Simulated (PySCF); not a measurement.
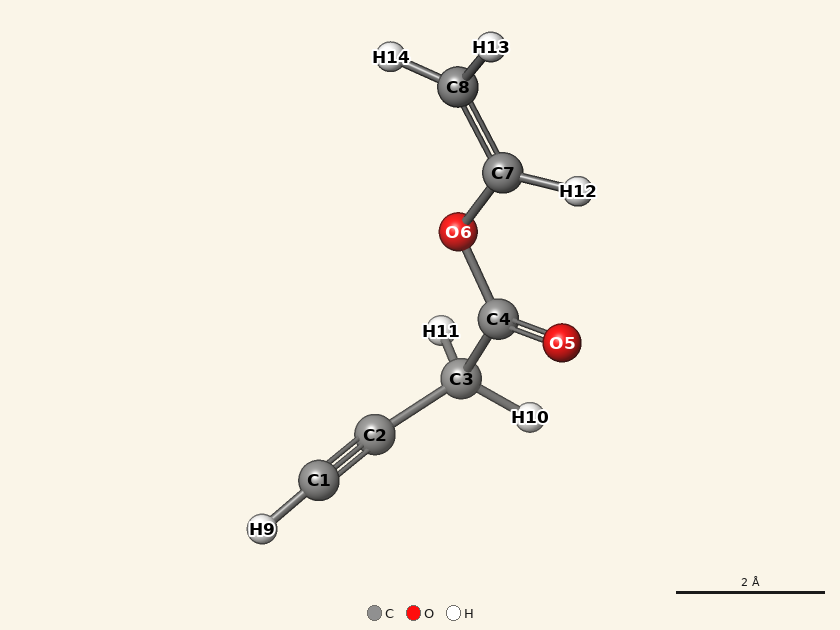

Geometry: a frame of a GFN2-xTB molecular-dynamics simulation, not a minimum.

Describe the coordination of atom 4.

C4 has 3 neighbours (C3 at 1.57, O5 at 1.22, O6 at 1.31 Å); the arrangement is trigonal planar.

What is the geometry at C7?

C7 has 3 neighbours (O6 at 1.39, C8 at 1.36, H12 at 1.11 Å); the arrangement is trigonal planar.

What is the geometry at C3?

C3 has 4 neighbours (C2 at 1.44, C4 at 1.57, H10 at 1.10, H11 at 1.08 Å); the arrangement is tetrahedral.

How are the neighbours of atom 8 arranged?

C8 has 3 neighbours (C7 at 1.36, H13 at 1.08, H14 at 1.07 Å); the arrangement is trigonal planar.

What is the dihedral angle O5–C4–O6–C7?

7° in size, that is syn (eclipsed).

Time and hardware: the PBE0/pcSseg-1 NMR shielding run behind this (14 atoms in its input) took 33 s (wall time) on one thread of Arm Neoverse N1, with a peak memory of 0.78 GiB. The host was shared with other jobs.
